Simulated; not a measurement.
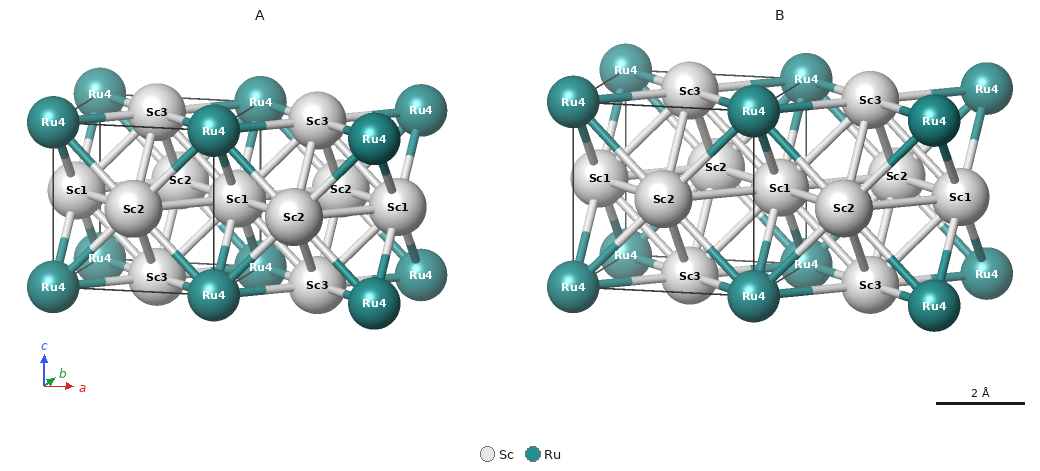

Two geometries of a crystal of Sc3Ru (a generated structure, set up in Pm-3m) (coarse preliminary run), drawn at one scale. One is the start of a relaxation, the other its converged end. Style: ball-and-stick. Shown: the cell of the calculation, repeated 2 × 1 × 1 with one cell outlined, slightly off an axis.

The calculation used DFT PBE, scalar-relativistic, plane waves, PAW. (plane-wave cutoff 420 eV; k-point mesh 4 × 4 × 4; occupations gaussian; smearing width 0.1 eV; no spin polarisation; cell and atoms relaxed; force threshold 0.04 eV/Å; at most 70 steps)

Q: Which one is relaxed?

A: Structure B is the relaxed one. Over 5 accepted moves (7 points after the start) the energy falls by 800 meV per atom. All forces vanish by symmetry, so only the cell relaxes. Pressure: 55.94 GPa at the start and 0.12 GPa at the end. At 2 points the geometry stayed and the basis and grid were re-selected for the new cell (energy shift of 8.2 meV per atom at most each time). No atom moves by more than 0.005 Å relative to the cell. The drawn cell changes as follows: a = b = c 3.818 → 4.292 Å (+12.4 %); the volume changes by +42.1 %. Among the contacts that change: Sc1–Ru4 2.699 → 3.035 Å, Sc1–Sc2 2.699 → 3.035 Å. The space group stays Pm-3m (No. 221).

Limits of the set-up: the k-point mesh is coarse for a cell with partly filled bands.

The PBE cell relaxation behind this (4 atoms in its input) took 14 s of wall time on one thread of Intel Xeon at 2.7 GHz, with a peak memory of 0.38 GiB. Launch command: `dft run input.yaml --threads 1 --pin off --max-ram 2560MiB --backend cpu --events-out ev --progress --plain --runs-dir out`. The host was shared, so the time is rough. The program was a development build.
